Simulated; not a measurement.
## A low-energy model for OsF3 (honeycomb trihalide sheet): bands, U and J

Wanted: the parameters of a Hubbard-Kanamori model for OsF3 (honeycomb trihalide sheet).

Calculated with an electronic-structure code; non-magnetic LDA, then constrained RPA, plane waves, PAW.

**1. Starting point**

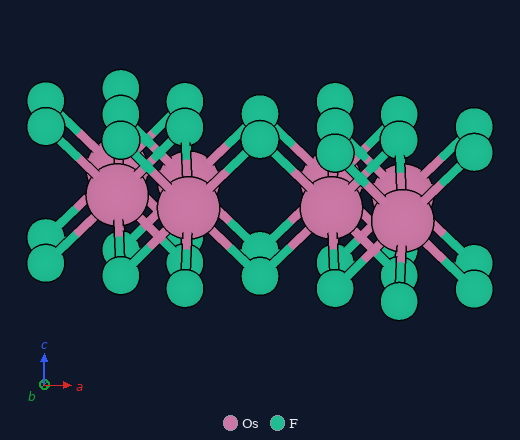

Start, viewed nearly edge on; osmium pink, fluorine teal. 2×2×1 cells are drawn. Some periodic images of atoms are drawn too.

The cell holds 8 atoms: 2 Os and 6 F. Its edges and angles: a = 4.600 Å, b = 4.600 Å, c = 28.448 Å, α = 90.0°, β = 90.0°, γ = 120.0°. Vacuum lies along c.

The structure was relaxed with LDA. The structure was generated from a model, not taken from a measurement. The runs that relaxed it are not among those shown. The program's search for lower electronic states was switched off, so nothing shows that the state found is the lowest. Spin-orbit coupling is left out unless a step names it. The default PAW set here is soft_2. Its files were made with PBE. The Coulomb interaction is cut off across the vacuum.

**2. LDA bands and orbital weights**

This step: DFT, LDA, plane waves, PAW.

Input file input.yaml:

```yaml
crystal:
  lattice:
    - [3.75557312, -1.87778656, 1.87778656]
    - [-1.87778656, -1.87778656, -3.75557312]
    - [16.42446046, 16.42446046, -16.42446046]
  atoms:
    - { symbol: Os, position: [0.3333333333, 0.6666666667, 0.3220613049] }
    - { symbol: Os, position: [0.6666666667, 0.3333333333, 0.3220613049] }
    - { symbol: F, position: [0.3504238074, 0.0, 0.3695532007] }
    - { symbol: F, position: [0.0, 0.3504238074, 0.3695532007] }
    - { symbol: F, position: [0.6495761926, 0.6495761926, 0.3695532007] }
    - { symbol: F, position: [0.6495761926, 0.0, 0.274569409] }
    - { symbol: F, position: [0.0, 0.6495761926, 0.274569409] }
    - { symbol: F, position: [0.3504238074, 0.3504238074, 0.274569409] }
  periodic: [true, true, false]
kpoints:
  mp_grid: { grid: [6, 6, 1] }
  band_path:
    path:
      - [0.0, 0.0, 0.0]
      - [0.5, 0.0, 0.0]
      - [0.33333333, 0.33333333, 0.0]
      - [0.0, 0.0, 0.0]
    npoints: 10
hamiltonian:
  xc: lda
scf:
  occupations: { method: gaussian, width: 0.08 }
  n_extra_bands: 24
  max_iter: 150
  lower_state_search: "off"
output:
  eigenvalues: true
  forces: true
  stress: true
  fatbands: true
  write_density: true
  write_potential: true
  elf: true
  volumetric_format: npy
```

Run with:

```bash
> dft run input.yaml --threads 8 --pin off --max-ram 14745MiB --backend cpu --events-out ev --progress --plain --runs-dir out
```

Numbers of over 12 decimals in the logs are rounded to 6 here.

What it wrote:

```text
scf.n_extra_bands = 24 over 37 filled bands (N_el = 74.0): the run solves 61 bands
Engine: dft, aarch64-unknown-linux-gnu
Pseudopotentials: kind: paw
Pseudopotential: Os, paw, valence charge 16, recommended cutoff 420 eV (normal), Os.paw
Pseudopotential: F, paw, valence charge 7, recommended cutoff 420 eV (normal), F.paw
Functional definition: SPW92
  exchange = slater_x
  correlation = pw_c
Crystal: 8 atoms, lattice volume = 521.226 Å³
Basis set: ecut = 420 eV, 10229 PW (Γ)
Bands: 61, of which v1, the nominal top of the filled ones, is band 37 counted from 1 (36 counted from 0)
Symmetry: 12 space group operations
Space group: P-31m (ITA 162), of the structure as read, at distance tolerance 8.0e-5 Å
k-points: 7 of 36
Non-local potential: Os, projectors of the file, l = 0: 3, l = 1: 2, l = 2: 2, l = 3: 1
Non-local potential: F, projectors of the file, l = 0: 2, l = 1: 2, l = 2: 1
PAW form: soft (Blöchl's): semilocal exchange-correlation on the pseudo side does not see the compensation charge
PAW frozen core: Os, regenerated for the run's functional, and the local potential with it (the file was generated under x = pbe(κ = 0.804, μ = 0.219515), c = pbe(β = 0.066725))
PAW frozen core: F, regenerated for the run's functional, and the local potential with it (the file was generated under x = pbe(κ = 0.804, μ = 0.219515), c = pbe(β = 0.066725))
PAW one-centre angular grid: Os, 590 points (default); XC on 64 Gauss nodes
PAW one-centre angular grid: F, 110 points (default); XC on 64 Gauss nodes
Initial density: superposition of atomic densities (neutral atoms: chi_scale 0, normalization atom), corrected by the library's trained network
Initial wavefunctions: pseudopotential atomic-orbital guess
Functional: x = slater, c = lda
SCF iter   1: F=—  HF=-26991.841691 eV  |F-HF|=—  |Δ(HF+E_count)|=         —  Δρ=9.22e-3  dr2=3.64e-1  ethr=1.77e-3  ⟨swp⟩=12.9  Hψ=3267  notcnv=0  defer=42
preconditioner: auto → Resta (q_TF=auto, 1.971 Å⁻¹)  ε∞=1.5  [insulator: Δε(μ)=0.402 eV  Ē_g=17.327 eV  σ=0.080 eV  W_gap=1.00  n_scr=82 (ndim 8)  ℏωp=12.4 eV  f_vac=0.805  D(μ)=0.00/eV (n_scr^D=0)  ε∞_Penn≈1.5  vacuum switching on, ρ_ref=2.2e-2 e/Å³]
SCF iter   2: F=—  HF=-26991.807586 eV  |F-HF|=—  |Δ(HF+E_count)|=   3.41e-2  Δρ=7.04e-3  dr2=2.18e-1  ethr=4.93e-4  ⟨swp⟩=3.0  Hψ=820  notcnv=0  defer=129
SCF iter   3: F=—  HF=-26991.759626 eV  |F-HF|=—  |Δ(HF+E_count)|=   4.80e-2  Δρ=1.36e-3  dr2=5.88e-3  ethr=2.94e-4  ⟨swp⟩=2.7  Hψ=613  notcnv=0  defer=129
SCF iter   4: F=—  HF=-26991.760052 eV  |F-HF|=—  |Δ(HF+E_count)|=   4.26e-4  Δρ=3.59e-4  dr2=2.64e-4  ethr=7.94e-6  ⟨swp⟩=3.7  Hψ=989  notcnv=0  defer=129
SCF iter   5: F=—  HF=-26991.760252 eV  |F-HF|=—  |Δ(HF+E_count)|=   1.99e-4  Δρ=1.43e-4  dr2=4.99e-5  ethr=3.57e-7  ⟨swp⟩=3.9  Hψ=822  notcnv=0  defer=129
SCF iter   6: F=—  HF=-26991.760647 eV  |F-HF|=—  |Δ(HF+E_count)|=   3.96e-4  Δρ=2.06e-5  dr2=8.22e-7  ethr=6.75e-8  ⟨swp⟩=2.7  Hψ=611  notcnv=0  defer=129
SCF iter   7: F=-26991.760647 eV  HF=-26991.760647 eV  |F-HF|=5.00e-9  |Δ(HF+E_count)|=   1.21e-7  Δρ=4.22e-6  dr2=5.41e-8  ethr=1.35e-10  ⟨swp⟩=43.0  Hψ=6366  notcnv=0
SCF 1 converged in 7 iterations: F = -26991.760647 eV  dr2 = 5.41e-8
  greatest PAW one-centre occupation: 1.000 electrons in one spin orbital (limit 2), on the Os atom at site 1 (counted from 0), in its partial waves of l = 0
NSCF: frozen V_eff on 31 k-points
WARN: The output density's exchange-correlation potential varies sharply where the density is thin. Do not read a vacuum level from v_tot or v_xc, or from such a field of the output density. On a cell that repeats whose density bears no net charge and no dipole along the vacuum's axis use v_es (v_loc + v_h of the components); under efield.dipole_correction with no amplitude use v_es + v_field, which holds any externa [...]
SCF converged after 7 iterations
Free energy (F): -26991.760647 eV
Harris-Foulkes:  -26991.760647 eV  (|F-HF|=5.00e-9)
Internal energy: -26991.760634 eV  (E = F + TS)
E sigma→0 (E₀):  -26991.760641 eV
Entropy (-TS):   -0.000013 eV (-0.002 meV/atom)
Fermi energy:    -5.814189 eV
--- Per-component energies (eV) ---
  E_band       = -1939.983184
  E_kinetic    = 2357.288999
  E_local      = -164139.396109  (includes V_loc(G=0)·N_el)
  E_nonlocal   = 464.017078
  E_hartree    = 80687.041632
  E_xc         = -991.348887
  E_vxc        = -1164.686551  (∫ρ·V_xc dr)
  E_paw        = -18618.699936  (= ΣΔE_a)
  E_vpaw       = -831.298084  (= ΣTr[D̂ρ^β])
  E_aug_tail   = 0.012148  (compensation charges beyond the density's cutoff)
  E_ewald      = 73247.919462
  E_core_change = 1.404978  (= ΣΔE_core)
  E_smearing   = -0.000013  (= −TS)
  E_closure    = 0.000000  (closes the sum)
  Σ components = -26991.760647   (vs F -26991.760647, Δ=0.00e0)
--- Forces (eV/Å), atoms counted from 1 ---
  atom   1  Os     0.00000000     0.00000000     0.00000000
  atom   2  Os    -0.00000000    -0.00000000    -0.00000000
  atom   3  F     -0.00011432    -0.00025512     0.00025512
  atom   4  F     -0.00025512    -0.00025512     0.00011432
  atom   5  F     -0.00025512    -0.00011432     0.00025512
  atom   6  F      0.00011432     0.00025512    -0.00025512
  atom   7  F      0.00025512     0.00025512    -0.00011432
  atom   8  F      0.00025512     0.00011432    -0.00025512
  max |Σ_I F_I| component: 8.02e-18 eV/Å
--- 2D stress c σ (N/m, compression-positive) ---
       -0.003884       0.001942      -0.001942
        0.001942      -0.003884      -0.001942
       -0.001942      -0.001942      -0.003884
  P = ½ c Tr σ = -0.0058 N/m
--- Band table (eV; the first three rows and the last of 7) ---
  k-point 0: bands = [... 33 lower, -7.6662, -7.6662, -7.2326, -7.2326, -5.6231, -4.5807, -4.5807, -3.9207, ... 20 higher]
  k-point 1: bands = [... 33 lower, -8.0063, -7.9252, -6.9190, -6.8550, -5.5871, -4.6288, -4.5568, -3.9894, ... 20 higher]
  k-point 2: bands = [... 33 lower, -8.5042, -8.1923, -6.5451, -6.3715, -5.4919, -4.6148, -4.5123, -4.1417, ... 20 higher]
  k-point 6: bands = [... 33 lower, -8.9665, -8.6307, -6.0200, -6.0200, -5.5438, -4.4533, -4.4441, -4.4441, ... 20 higher]
  ° read free of the cell's end (the report's vacuum.weakly_bound_levels)
  °? not known for the slab's own: over its row's bound_up_to_ev there, or no deeper under its free states than its continued_xc_part_ev in size
```

Elapsed: 11 s, on 8 threads of Arm Neoverse V2, shared host; peak memory 1.5 GiB; 87 s of CPU time.

Numbers from this step:

| Property | Result |
| --- | --- |
| filled bands | 37 |
| gap | 0.3969 eV |
| valence top at | K |
| conduction bottom at | Γ |
| least direct gap | 0.4762 eV |

The gap is indirect, with the least direct gap 0.08 eV higher.

Electronic bands along the path, in eV, zero at the Fermi level:

```csv
point,band 34,band 35,band 36,band 37,band 38,band 39,band 40,band 41
Γ,-1.85,-1.85,-1.42,-1.42,0.19,1.23,1.23,1.89
M,-2.93,-2.48,-0.58,-0.38,0.41,1.27,1.35,1.56
K,-3.15,-2.82,-0.21,-0.21,0.27,1.36,1.37,1.37
Γ,-1.85,-1.85,-1.42,-1.42,0.19,1.23,1.23,1.89
```

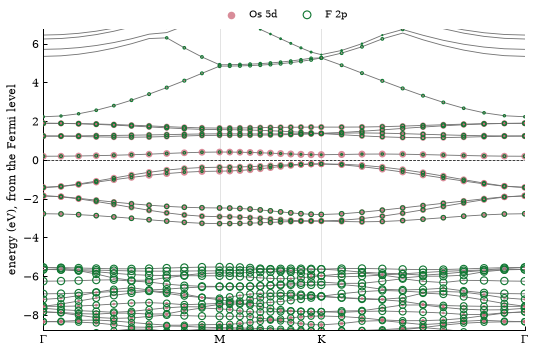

Electronic bands along the path; dots are coloured as in the legend, and their area grows with the weight.

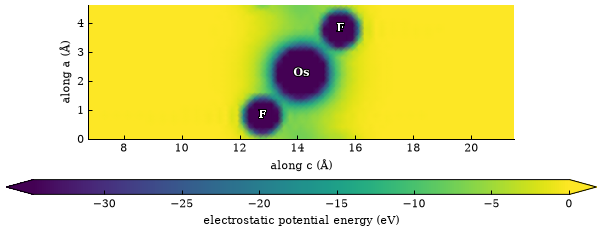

Electrostatic potential energy in the ca plane at fractional y = 0.333, with atoms of Os and F within 0.2 Å of it. With pseudopotentials it is smooth inside the atoms' cores, unlike the true potential. The map starts off the cell's origin, so that atoms lie inside it. The far vacuum is left out of the map.

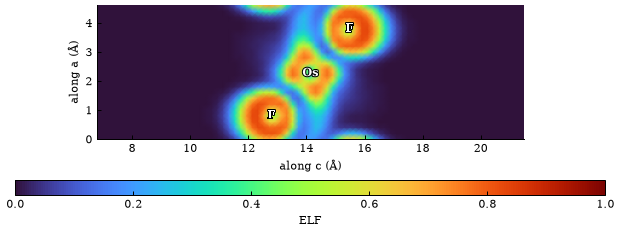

ELF in the ca plane at fractional y = 0.333, with atoms of Os and F within 0.2 Å of it. It is the smooth field of the valence electrons, not physical close to the nuclei. The map starts off the cell's origin, so that atoms lie inside it. The far vacuum is left out of the map.

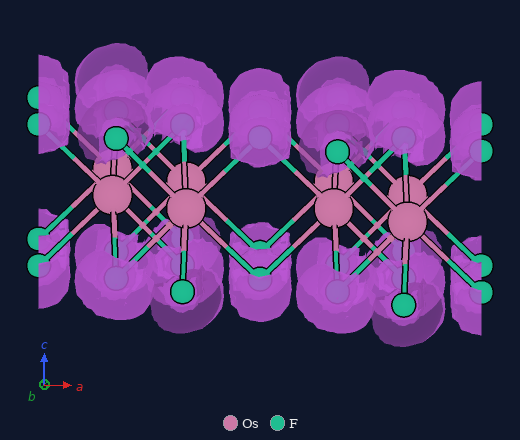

Surface of ELF = 0.78. 2×2×1 cells are drawn.

**3. Constrained RPA: Os t2g, bands v5 to c1, 6×6×1 mesh, medium accuracy**

Constrained RPA screens the interaction with every transition except those inside the target bands, which a later many-body model would treat itself.

This step: constrained RPA on LDA, plane waves, PAW.

input.yaml, the sections that differ from step 2:

```yaml
kpoints:
  mp_grid: { grid: [6, 6, 1] }
output:
  crpa:
    kmesh: [6, 6, 1]
    target_bands: [v5, c1]
    projections: [{ species: Os, l: d, shell: 5, orbitals: [dxz, dyz, dxy] }]
  local_orbitals:
    kmesh: [12, 12, 1]
    orbitals: [{ species: Os, l: d, shell: 5, orbitals: [dxz, dyz, dxy] }]
    window: { bands: [v5, c1] }
    seedname: lo
# crystal, hamiltonian, scf: as in step 2
```

What it wrote:

```text
[...]
Crystal: 8 atoms, lattice volume = 521.226 Å³
Basis set: ecut = 420 eV, 10229 PW (Γ)
Bands: 61, of which v1, the nominal top of the filled ones, is band 37 counted from 1 (36 counted from 0)
Symmetry: 12 space group operations
[...]
k-points: 7 of 36
[...]
SCF iter   1: F=—  HF=-26991.842115 eV  |F-HF|=—  |Δ(HF+E_count)|=         —  Δρ=9.22e-3  dr2=3.64e-1  ethr=1.77e-3  ⟨swp⟩=12.9  Hψ=3267  notcnv=0  defer=42
[...]
SCF iter   7: F=-26991.760647 eV  HF=-26991.760647 eV  |F-HF|=6.58e-10  |Δ(HF+E_count)|=   1.20e-7  Δρ=4.50e-6  dr2=5.77e-8  ethr=1.35e-10  ⟨swp⟩=32.0  Hψ=4047  notcnv=0
SCF 1 converged in 7 iterations: F = -26991.760647 eV  dr2 = 5.77e-8
[...]
NSCF: frozen V_eff on 22 k-points
[...]
cRPA screening: q 1/36
cRPA screening: q 2/36
cRPA screening: q 6/36 (q-point 3)
cRPA screening: q 10/36 (q-point 4)
cRPA screening: q 12/36 (q-point 8)
cRPA screening: q 14/36 (q-point 9)
cRPA screening: q 18/36 (q-point 10)
cRPA screening: q 22/36 (q-point 11)
cRPA screening: q 26/36 (q-point 12)
cRPA screening: q 28/36 (q-point 15)
cRPA screening: q 30/36 (q-point 16)
cRPA screening: q 34/36 (q-point 17)
cRPA screening: q 36/36 (q-point 22)
SCF converged after 7 iterations
Free energy (F): -26991.760647 eV
[...]
Internal energy: -26991.760634 eV  (E = F + TS)
E sigma→0 (E₀):  -26991.760641 eV
Entropy (-TS):   -0.000013 eV (-0.002 meV/atom)
Fermi energy:    -5.814170 eV
[...]
--- Band table (eV; the first three rows and the last of 7) ---
  k-point 0: bands = [... 33 lower, -7.6662, -7.6662, -7.2326, -7.2326, -5.6231, -4.5807, -4.5807, -3.9207, ... 20 higher]
  k-point 1: bands = [... 33 lower, -8.0062, -7.9252, -6.9190, -6.8550, -5.5871, -4.6288, -4.5568, -3.9894, ... 20 higher]
  k-point 2: bands = [... 33 lower, -8.5042, -8.1923, -6.5450, -6.3715, -5.4919, -4.6148, -4.5122, -4.1417, ... 20 higher]
  k-point 6: bands = [... 33 lower, -8.9665, -8.6307, -6.0200, -6.0200, -5.5438, -4.4533, -4.4440, -4.4440, ... 20 higher]
  the weakly bound empty levels are not read free of the cell's end (no_gap_told)
--- cRPA (band scheme, projected local orbitals): target bands 33..38 (1-based), 6 Wannier function(s), 6×6×1 mesh, 76 bands' worth read of 81 solved, ecut_chi 136.0 eV, v(q+G=0) probe_charge, pair densities all_electron ---
  χ-basis size per q: N_G = 1848..1933
  window electrons = 10.0000, filled by tetrahedron_uncorrected; constrained ε̄⁻¹(q = 0, 0) head = 0.803534; min gauge Gram eig = 0.5879
  Kanamori averages over each shell's own Wannier functions (sites counted from 0, functions from 1):
  Each shell's averages of U are screened by what lies outside the whole window alone: parameters of one model of all the shells.
    Site 0, 5D, 3 of 5 d orbitals (Wannier functions 1, 2, 3; wannier90's mr 2, 3, 5):
      screened: U = 5.2445 eV, U' = 4.5100 eV, J = 0.3064 eV
      screened, to within: U = 1.1e-2 eV, U' = 1.1e-2 eV, J = 4.2e-4 eV
      bare: V = 12.2919 eV, V' = 11.2212 eV, J = 0.4371 eV
    Site 1, 5D, 3 of 5 d orbitals (Wannier functions 4, 5, 6; wannier90's mr 2, 3, 5):
      screened: U = 5.2445 eV, U' = 4.5100 eV, J = 0.3064 eV
      screened, to within: U = 1.1e-2 eV, U' = 1.1e-2 eV, J = 4.2e-4 eV
      bare: V = 12.2919 eV, V' = 11.2212 eV, J = 0.4371 eV
  Hermiticity witness max|P − P†| over intra, direct and exchange elements: 5.33e-15 eV (screened), 1.78e-15 eV (bare)
  Reality witness max|Im| over intra, direct and exchange elements: 2.41e-16 eV (screened), 4.07e-16 eV (bare)
```

Run time: 9.8 min. Hardware: 8 threads; peak memory 4.9 GiB.

This step gave:

* U: 5.245 eV
* U prime (inter-orbital): 4.510 eV
* J: 0.3064 eV
* bare V: 12.29 eV
* bare J: 0.4371 eV
* stated bound on U: 0.01088 eV
* U over bare V: 0.4267
* electrons in the window: 10
* head of the constrained inverse dielectric matrix: 0.8035
* least eigenvalue of the projection's overlap: 0.5879
* target functions: 6
* bands in the sums: 76
* r.m.s. miss of the model bands: 1.06e-5 eV
* width of the target bands: 3.695 eV
* weight of the projected orbitals in the window: 0.7570

On the Os t2g shell, screening brings the on-site interaction from 12.3 eV down to U = 5.24 eV.

Kanamori averages over each shell's functions. Crpa shells, by row:

```csv
site,element,shell,orbitals,U (eV),U' (eV),J (eV),bare V (eV),bare V' (eV),bare J (eV),bound on U (eV)
1,Os,5D,3,5.245,4.51,0.3064,12.29,11.22,0.4371,0.01088
2,Os,5D,3,5.245,4.51,0.3064,12.29,11.22,0.4371,0.01088
```

Density-density elements U_iijj, eV. U matrix, by row:

```csv
orbital,Os1 dxz,Os1 dyz,Os1 dxy,Os2 dxz,Os2 dyz,Os2 dxy
Os1 dxz,5.245,4.51,4.51,2.985,2.795,2.795
Os1 dyz,4.51,5.245,4.51,2.795,2.644,2.713
Os1 dxy,4.51,4.51,5.245,2.795,2.713,2.644
Os2 dxz,2.985,2.795,2.795,5.245,4.51,4.51
Os2 dyz,2.795,2.644,2.713,4.51,5.245,4.51
Os2 dxy,2.795,2.713,2.644,4.51,4.51,5.245
```

Exchange elements U_ijji, eV. J matrix, by row:

```csv
orbital,Os1 dxz,Os1 dyz,Os1 dxy,Os2 dxz,Os2 dyz,Os2 dxy
Os1 dxz,-,0.306,0.306,0.052,0.011,0.011
Os1 dyz,0.306,-,0.306,0.011,0.005,0.037
Os1 dxy,0.306,0.306,-,0.011,0.037,0.005
Os2 dxz,0.052,0.011,0.011,-,0.306,0.306
Os2 dyz,0.011,0.005,0.037,0.306,-,0.306
Os2 dxy,0.011,0.037,0.005,0.306,0.306,-
```

Projected local orbitals of the target window. Electronic bands along the path, in eV, zero at the Fermi level; v1 is the highest filled band, c1 the lowest empty one:

```csv
point,v4,v3,v2,v1,c1
Γ,-1.85,-1.85,-1.42,-1.42,0.19
M,-2.93,-2.48,-0.58,-0.38,0.41
K,-3.15,-2.82,-0.21,-0.21,0.27
Γ,-1.85,-1.85,-1.42,-1.42,0.19
```

The same for Kohn-Sham, solved directly:

```csv
point,v4,v3,v2,v1,c1
Γ,-1.85,-1.85,-1.42,-1.42,0.19
M,-2.93,-2.48,-0.58,-0.38,0.41
K,-3.15,-2.82,-0.21,-0.21,0.27
Γ,-1.85,-1.85,-1.42,-1.42,0.19
```

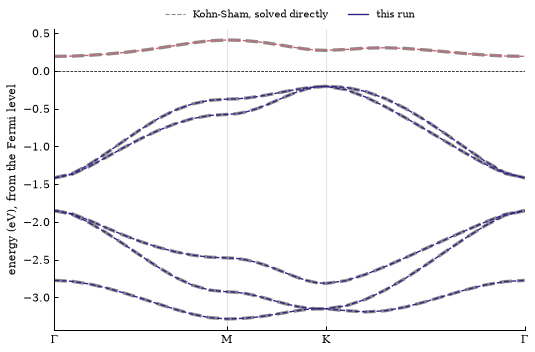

Electronic bands along the path; lines of filled and empty bands in two colours; dashed: Kohn-Sham, solved directly.

Onsite levels, by row:

```csv
orbital,level less Fermi level (eV)
Os1 dxz,-1.531
Os1 dyz,-1.531
Os1 dxy,-1.531
Os2 dxz,-1.531
Os2 dyz,-1.531
Os2 dxy,-1.531
```

Largest distinct elements between sites. Hoppings, by row:

```csv
from,to,cell,distance (Å),t (eV)
Os2 dxy,Os1 dxy,1 0 0,2.656,-1.169
Os2 dxz,Os1 dxz,0 -1 0,2.656,0.2877
Os2 dyz,Os1 dxy,0 -1 0,2.656,0.1422
Os2 dxy,Os1 dyz,0 0 0,2.656,0.1313
Os2 dxy,Os2 dxz,0 -1 0,4.6,-0.0555
Os2 dxz,Os1 dxz,1 -1 0,5.311,-0.0383
Os1 dxz,Os1 dxz,-1 -1 0,4.6,0.029
Os2 dxy,Os2 dyz,1 1 0,4.6,-0.0284
Os1 dyz,Os2 dxz,1 1 0,5.311,-0.0209
Os2 dxz,Os2 dyz,0 -1 0,4.6,0.0189
Os1 dyz,Os2 dyz,1 1 0,5.311,-0.012
Os2 dyz,Os2 dxy,1 0 0,4.6,0.0103
```

(Continued in part 2 of 2.)

[Paths, hosts, dates, memory and timing lines, banners, echoed tables and standing remarks are left out of the program output.]

[Logs are printed without paths, hosts, clocks, repeated set-up lines and the standing remarks that a program may print on its own settings, such as how far it seeks lower states.]

[Runs of the session that timed out or met a known fault of the program may be left out.]

[Hosts, paths, dates, database ids (printed as entryN), source tags and the programs' standing remarks are cut or masked in the printed files.]
